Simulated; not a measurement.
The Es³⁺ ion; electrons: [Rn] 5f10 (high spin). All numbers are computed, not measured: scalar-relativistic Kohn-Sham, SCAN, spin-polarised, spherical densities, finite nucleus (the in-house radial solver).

Wanted: the number of electrons inside radius r (solid) and the radial density 4πr²ρ (dashed).

The count levels off at 96 electrons. Half of them lie within 0.318 bohr, 90 % within 1.21 bohr and 99 % within 2.24 bohr. The radial density has minima at 0.0154, 0.0670 and 0.186 bohr, where the count stands at 1.8, 10.7 and 30.2; these part the shells that the density resolves.

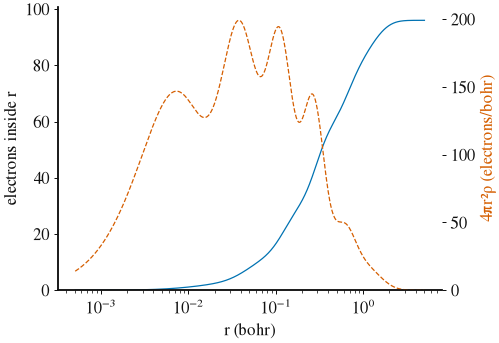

Cost: the run behind this took 0.29 s (wall time) on one thread (processor not recorded).
